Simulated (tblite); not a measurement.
## Geometry relaxation of C6H11ClOSi

C6H11ClOSi, SMILES CCCOC1=C([SiH2]Cl)C1, computed with GFN2-xTB geometry optimisation, gas phase (tblite 0.8.0).

It belongs to a series of runs on one base structure; here: H on C replaced by C2H5.

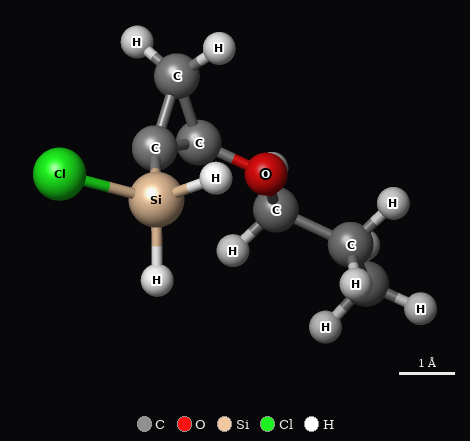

Figure 1. The input geometry (ball-and-stick view, seen at a tilt).

Input file:
```
{"job": {"kind": "relax", "xc": "GFN2-xTB", "basis": "xTB"}, "charge": 0, "multiplicity": 1}
C      3.471800    -0.559100     0.055400
C      2.096200    -0.173100     0.599700
C      1.105400     0.103700    -0.498000
O     -0.151000     0.460300     0.100100
C     -1.068200     0.701400    -0.867300
C     -2.311900     0.228600    -0.822300
Si    -3.153200    -0.913300     0.203200
Cl    -5.005000    -1.052100    -0.641200
C     -2.161800     1.645100    -0.853600
H      4.158700    -0.755900     0.878500
H      3.873400     0.250100    -0.557300
H      3.395000    -1.460400    -0.560300
H      1.717200    -0.982000     1.259700
H      2.197800     0.702400     1.253400
H      0.968400    -0.775700    -1.127300
H      1.448600     0.940900    -1.110200
H     -2.558200    -2.274900     0.198400
H     -3.350700    -0.439700     1.598600
H     -2.298100     2.214500     0.064000
H     -2.379700     2.149900    -1.780300
```

The first line tells a small driver script what to run in tblite; the rest is the geometry in Å.

Run as:
```bash
OMP_NUM_THREADS=1 python <driver script> task.json out
```

The program's output:
```
step      E/eV     max force
  0    -781.01789    4.012
  1    -781.41367    2.009
  2    -781.58281    1.487
  3    -781.70395    1.326
  4    -781.78166    0.687
  5    -781.88183    0.707
  6    -781.94247    0.706
  7    -781.98924    0.588
  8    -782.03716    0.551
  9    -782.09361    0.554
 10    -782.13496    0.429
 11    -782.15946    0.369
 12    -782.18042    0.340
 13    -782.20042    0.370
 14    -782.22174    0.432
 15    -782.24469    0.391
 16    -782.26940    0.430
 17    -782.29617    0.608
 18    -782.32131    0.551
 19    -782.33946    0.327
 20    -782.35163    0.304
 21    -782.36154    0.292
 22    -782.37232    0.317
 23    -782.38472    0.309
 24    -782.39700    0.280
 25    -782.40902    0.264
 26    -782.42177    0.283
 27    -782.43585    0.386
 28    -782.44985    0.349
 29    -782.46403    0.281
 30    -782.47778    0.286
 31    -782.49298    0.333
 32    -782.50973    0.349
 33    -782.52347    0.272
 34    -782.53218    0.305
 35    -782.54116    0.242
 36    -782.54863    0.243
 37    -782.55687    0.169
 38    -782.56000    0.184
 39    -782.56368    0.149
 40    -782.56696    0.144
 41    -782.57017    0.165
 42    -782.57297    0.136
 43    -782.57668    0.177
 44    -782.58228    0.231
 45    -782.59035    0.286
 46    -782.59979    0.323
 47    -782.60830    0.248
 48    -782.61575    0.284
 49    -782.62259    0.310
 50    -782.63195    0.388
 51    -782.64651    0.476
 52    -782.65876    0.334
 53    -782.66826    0.205
 54    -782.67513    0.266
 55    -782.68085    0.273
 56    -782.68827    0.196
 57    -782.69586    0.147
 58    -782.70071    0.146
 59    -782.70910    0.201
 60    -782.71682    0.295
 61    -782.72473    0.190
 62    -782.73120    0.185
 63    -782.73758    0.157
 64    -782.74402    0.228
 65    -782.75130    0.206
 66    -782.75751    0.191
 67    -782.76262    0.161
 68    -782.76806    0.192
 69    -782.77481    0.190
 70    -782.78147    0.181
 71    -782.78705    0.148
 72    -782.79177    0.159
 73    -782.79691    0.197
 74    -782.80315    0.182
 75    -782.80896    0.155
 76    -782.81261    0.137
 77    -782.81472    0.131
 78    -782.81660    0.170
 79    -782.81871    0.131
 80    -782.82129    0.073
 81    -782.82216    0.066
 82    -782.82342    0.069
 83    -782.82463    0.077
 84    -782.82594    0.096
 85    -782.82735    0.104
 86    -782.82887    0.097
 87    -782.83061    0.104
 88    -782.83272    0.104
 89    -782.83484    0.126
 90    -782.83676    0.100
 91    -782.83826    0.076
 92    -782.83955    0.076
 93    -782.84089    0.105
 94    -782.84229    0.138
 95    -782.84406    0.107
 96    -782.84666    0.098
 97    -782.84865    0.138
 98    -782.85191    0.118
 99    -782.85555    0.139
100    -782.85938    0.144
101    -782.86237    0.110
102    -782.86307    0.150
103    -782.86487    0.114
104    -782.86585    0.106
105    -782.86741    0.066
106    -782.86903    0.084
107    -782.87010    0.128
108    -782.87123    0.079
109    -782.87207    0.059
110    -782.87280    0.060
111    -782.87344    0.069
112    -782.87409    0.075
113    -782.87492    0.076
114    -782.87596    0.079
115    -782.87708    0.072
116    -782.87814    0.070
117    -782.87924    0.082
118    -782.88060    0.120
119    -782.88139    0.127
120    -782.88338    0.118
121    -782.88468    0.102
122    -782.88688    0.115
123    -782.88858    0.115
124    -782.89160    0.100
125    -782.89421    0.085
126    -782.89612    0.116
127    -782.89714    0.138
128    -782.89851    0.092
129    -782.89969    0.053
130    -782.90051    0.047
131    -782.90098    0.041
132    -782.90129    0.031
133    -782.90152    0.039
134    -782.90175    0.039
135    -782.90203    0.040
136    -782.90237    0.044
137    -782.90271    0.046
138    -782.90311    0.045
139    -782.90365    0.067
140    -782.90446    0.078
141    -782.90546    0.078
142    -782.90641    0.062
143    -782.90713    0.057
144    -782.90768    0.054
145    -782.90819    0.058
146    -782.90870    0.060
147    -782.90927    0.051
148    -782.90991    0.044
149    -782.91071    0.055
150    -782.91156    0.064
151    -782.91240    0.054
152    -782.91325    0.068
153    -782.91419    0.067
154    -782.91534    0.062
155    -782.91656    0.069
156    -782.91765    0.075
157    -782.91850    0.073
158    -782.91950    0.085
159    -782.92053    0.072
160    -782.92189    0.061
161    -782.92348    0.075
162    -782.92443    0.059
163    -782.92517    0.083
164    -782.92584    0.053
165    -782.92638    0.050
166    -782.92679    0.044
167    -782.92727    0.043
168    -782.92783    0.033
169    -782.92815    0.034
170    -782.92841    0.040
171    -782.92861    0.025
172    -782.92878    0.020
173    -782.92894    0.021
174    -782.92907    0.020
175    -782.92920    0.020
176    -782.92930    0.019
177    -782.92939    0.019
178    -782.92948    0.021
179    -782.92959    0.022
180    -782.92972    0.025
181    -782.92987    0.025
182    -782.93007    0.033
183    -782.93033    0.041
184    -782.93062    0.036
185    -782.93091    0.038
186    -782.93120    0.045
187    -782.93154    0.056
188    -782.93200    0.067
189    -782.93258    0.064
190    -782.93317    0.049
191    -782.93365    0.070
192    -782.93407    0.055
193    -782.93452    0.046
194    -782.93525    0.044
195    -782.93573    0.053
196    -782.93619    0.045
197    -782.93598    0.089
198    -782.93660    0.042
199    -782.93674    0.044
200    -782.93700    0.032
201    -782.93730    0.037
202    -782.93743    0.027
203    -782.93750    0.019
204    -782.93757    0.009
```

Trajectory as extended XYZ (Å, eV, eV/Å), 5 of the 205 frames kept, from step=0 to step=204:
```
20
Properties=species:S:1:pos:R:3:forces:R:3 step=0 energy=-781.01789
C     3.4718   -0.5591    0.0554   -0.1320  -0.0620  -0.0800
C     2.0962   -0.1731    0.5997    0.4560  -0.4510   0.9960
C     1.1054    0.1037   -0.4980   -0.0100   0.3630   0.4720
O    -0.1510    0.4603    0.1001    1.7420  -0.2940  -1.1790
C    -1.0682    0.7014   -0.8673    0.2380  -0.7940   1.8560
C    -2.3119    0.2286   -0.8223    0.3470  -1.3470  -1.4080
Si   -3.1532   -0.9133    0.2032   -2.1060  -2.6790   1.6630
Cl   -5.0050   -1.0521   -0.6412    0.0030  -0.1040   0.1650
C    -2.1618    1.6451   -0.8536   -0.1410   3.9090  -0.8900
H     4.1587   -0.7559    0.8785   -0.0660   0.0340  -0.1290
H     3.8734    0.2501   -0.5573   -0.0060  -0.1330   0.0770
H     3.3950   -1.4604   -0.5603    0.0580   0.1850   0.1090
H     1.7172   -0.9820    1.2597    0.0930   0.2880  -0.4590
H     2.1978    0.7024    1.2534   -0.0730   0.0010  -0.2460
H     0.9684   -0.7757   -1.1273   -0.0210  -0.1700  -0.1270
H     1.4486    0.9409   -1.1102    0.1140   0.0880  -0.2080
H    -2.5582   -2.2749    0.1984   -0.0950   0.4140  -0.0030
H    -3.3507   -0.4397    1.5986    0.1150  -0.0590  -0.3810
H    -2.2981    2.2145    0.0640   -0.3990   0.2790  -0.1610
H    -2.3797    2.1499   -1.7803   -0.1160   0.5330  -0.0680
20
Properties=species:S:1:pos:R:3:forces:R:3 step=51 energy=-782.64651
C     3.4496   -0.6170    0.0318    0.0320   0.0250   0.0320
C     2.1331   -0.1353    0.6295   -0.0340   0.0030   0.0030
C     1.1563    0.1382   -0.5120    0.0190  -0.0680  -0.1240
O     0.2840    1.2349   -0.2791   -0.0170   0.0460   0.1410
C    -1.0072    1.0077   -0.3274   -0.4460   0.1210  -0.1120
C    -2.0879    0.2551   -0.3448    0.0900   0.0940   0.0290
Si   -3.1997   -1.1174    0.1901   -0.0030   0.0510   0.1290
Cl   -4.8716   -0.9962   -0.9431    0.0660  -0.0720  -0.0060
C    -2.2307    1.7304   -0.7520    0.0130   0.1160  -0.0610
H     4.1602   -0.8877    0.8055    0.0080  -0.0240   0.0620
H     3.8839    0.1754   -0.5731    0.0720  -0.0140   0.0030
H     3.2839   -1.4799   -0.6102    0.0020  -0.0250   0.0660
H     1.7275   -0.8743    1.3184   -0.0510  -0.0860   0.0010
H     2.2858    0.7826    1.1974    0.0520   0.0800  -0.0670
H     0.5734   -0.7507   -0.7700   -0.0020  -0.0510   0.0530
H     1.7319    0.4426   -1.3898    0.1020  -0.0420  -0.1600
H    -2.5719   -2.4323    0.0372   -0.0300   0.0740  -0.0360
H    -3.6377   -0.8948    1.5800    0.0760  -0.0740  -0.1440
H    -2.7099    2.4442   -0.0905    0.1090  -0.0560   0.0560
H    -2.3581    1.9852   -1.8047   -0.0580  -0.0970   0.1350
20
Properties=species:S:1:pos:R:3:forces:R:3 step=102 energy=-782.86307
C     3.1646   -0.7770    0.3068    0.0030  -0.0710  -0.0050
C     1.9070    0.0782    0.4206    0.0320   0.0150  -0.0350
C     1.1240    0.0919   -0.8955    0.0220  -0.0030  -0.0010
O     0.2932    1.2489   -0.9668    0.0240   0.0230   0.0020
C    -0.9551    1.1129   -0.5809   -0.0660  -0.0670  -0.0530
C    -1.9899    0.3892   -0.2147    0.0140   0.0150   0.0030
Si   -2.8641   -1.1969    0.1263    0.0720  -0.0090   0.0440
Cl   -4.4707   -1.3617   -1.0938   -0.0020   0.0230   0.0230
C    -2.1765    1.9078   -0.3447   -0.0070  -0.0330   0.0270
H     3.7930   -0.6587    1.1888   -0.0810   0.0020  -0.0600
H     3.7362   -0.4680   -0.5700    0.0030  -0.0690   0.1330
H     2.9193   -1.8350    0.2047   -0.0210   0.1280  -0.0210
H     1.2688   -0.2623    1.2410    0.0510  -0.0090  -0.0920
H     2.1950    1.1122    0.6254    0.0200  -0.0100   0.0440
H     0.5202   -0.8126   -1.0285    0.0330   0.0200   0.0410
H     1.8286    0.1844   -1.7293   -0.0800   0.0190  -0.0070
H    -1.9794   -2.3249   -0.1748    0.0060   0.0280   0.0190
H    -3.3345   -1.2397    1.5114   -0.0200  -0.0130  -0.0430
H    -2.2493    2.5157    0.5519   -0.0340  -0.0100  -0.0120
H    -2.7355    2.3063   -1.1844    0.0310   0.0200  -0.0070
20
Properties=species:S:1:pos:R:3:forces:R:3 step=153 energy=-782.91419
C     2.8505   -0.9795    0.3599    0.0050   0.0070   0.0020
C     1.8950    0.2080    0.3528    0.0110  -0.0540  -0.0190
C     1.2006    0.3271   -1.0035   -0.0380   0.0080  -0.0090
O     0.2914    1.4256   -1.0379    0.0030  -0.0100   0.0240
C    -0.9317    1.1866   -0.6149   -0.0400   0.0050   0.0040
C    -1.8854    0.3898   -0.1835    0.0450   0.0470  -0.0140
Si   -2.6089   -1.2553    0.2229    0.0050   0.0000  -0.0430
Cl   -4.2065   -1.5812   -0.9834    0.0440  -0.0030   0.0150
C    -2.2116    1.8795   -0.3561    0.0390  -0.0240  -0.0060
H     3.3583   -1.0620    1.3167   -0.0190   0.0420   0.0300
H     3.6046   -0.8580   -0.4149   -0.0150  -0.0380   0.0000
H     2.3125   -1.9085    0.1819    0.0040   0.0360  -0.0270
H     1.1338    0.0865    1.1270    0.0110  -0.0080  -0.0020
H     2.4461    1.1288    0.5561   -0.0380  -0.0110  -0.0060
H     0.6637   -0.6017   -1.2307    0.0080   0.0210  -0.0250
H     1.9331    0.5307   -1.7914   -0.0430  -0.0160   0.0330
H    -1.6128   -2.2952   -0.0372   -0.0010  -0.0050  -0.0090
H    -3.1017   -1.3244    1.5949    0.0080   0.0270   0.0370
H    -2.3043    2.5115    0.5212   -0.0330  -0.0140   0.0060
H    -2.8316    2.2025   -1.1865    0.0430  -0.0080   0.0070
20
Properties=species:S:1:pos:R:3:forces:R:3 step=204 energy=-782.93757
C     2.6482   -1.0867    0.3327    0.0000  -0.0050   0.0000
C     1.6957    0.1010    0.3411    0.0050  -0.0040   0.0010
C     1.2238    0.4403   -1.0710   -0.0030  -0.0030   0.0000
O     0.3278    1.5491   -1.0850    0.0010   0.0040   0.0020
C    -0.8877    1.2881   -0.6534   -0.0010  -0.0070  -0.0020
C    -1.7958    0.4528   -0.2008    0.0040   0.0020   0.0020
Si   -2.3454   -1.2132    0.3588   -0.0040   0.0030   0.0060
Cl   -3.8989   -1.8311   -0.7814   -0.0030  -0.0030  -0.0050
C    -2.2055    1.9132   -0.4265   -0.0040  -0.0040   0.0000
H     2.9768   -1.3131    1.3436   -0.0030   0.0030  -0.0070
H     3.5245   -0.8716   -0.2742    0.0050   0.0000  -0.0010
H     2.1562   -1.9672   -0.0741   -0.0010   0.0050   0.0010
H     0.8229   -0.1284    0.9563   -0.0050   0.0070  -0.0010
H     2.1923    0.9755    0.7658    0.0010   0.0010   0.0090
H     0.7316   -0.4300   -1.5215   -0.0020  -0.0050  -0.0010
H     2.0652    0.7465   -1.6972    0.0030   0.0000  -0.0010
H    -1.2478   -2.1648    0.1801    0.0030  -0.0040  -0.0010
H    -2.8070   -1.1848    1.7456    0.0030   0.0020  -0.0010
H    -2.3488    2.5664    0.4280   -0.0010   0.0040   0.0020
H    -2.8332    2.1687   -1.2736    0.0010   0.0030   0.0000
```

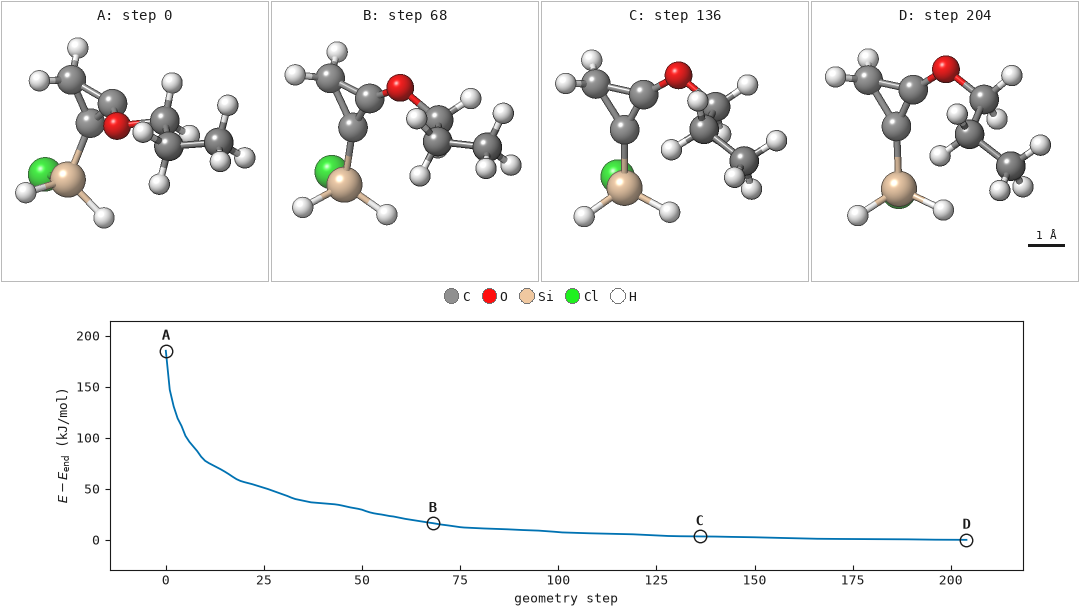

Figure 2. Frames of the relaxation (ball-and-stick view, seen at a tilt) above the curves, on which the letters mark them (steps are counted from 0).

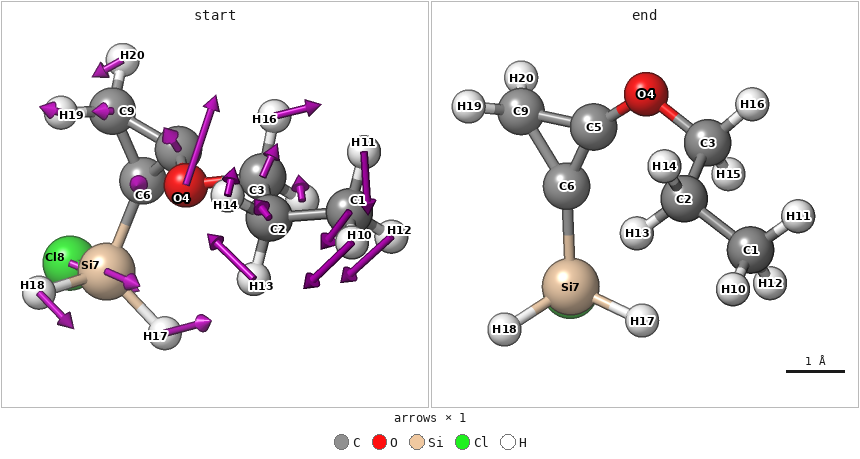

Figure 3. Before (left) and after (right) the relaxation, at one scale (ball-and-stick view, seen at a tilt). The pink arrows give the displacements, at true length. The energy falls by 185.2 kJ/mol in 204 geometry steps. Largest force component: 3.9 eV/Å at the start, 0.009 eV/Å at the end. The atom that moves furthest after the best rigid fit is O4 (1.68 Å). Largest moves by element: O 1.68 Å, Cl 1.42 Å, H 1.41 Å, C 1.01 Å, Si 0.89 Å. Among the contacts that change: C6–C9 1.425 → 1.533 Å, C6–Si7 1.750 → 1.841 Å, O4–C5 1.355 → 1.316 Å, C5–C9 1.445 → 1.476 Å. Among the angles that change: O4–C5–C6 123.0° → 151.3°, C5–C6–Si7 134.5° → 152.4°, O4–C5–C9 128.5° → 142.3°. (Atoms are counted from 1 in the order of the input.)

Key numbers:

| quantity | value |
| --- | --- |
| outcome | converged |
| total energy | −782.9376 eV |
| hardware | 1 CPU thread, shared host |
| wall time | 3.3 s |
| peak memory | 0.18 GiB |

Hardware used: one thread of Arm Neoverse N1. The machine was shared with other jobs.
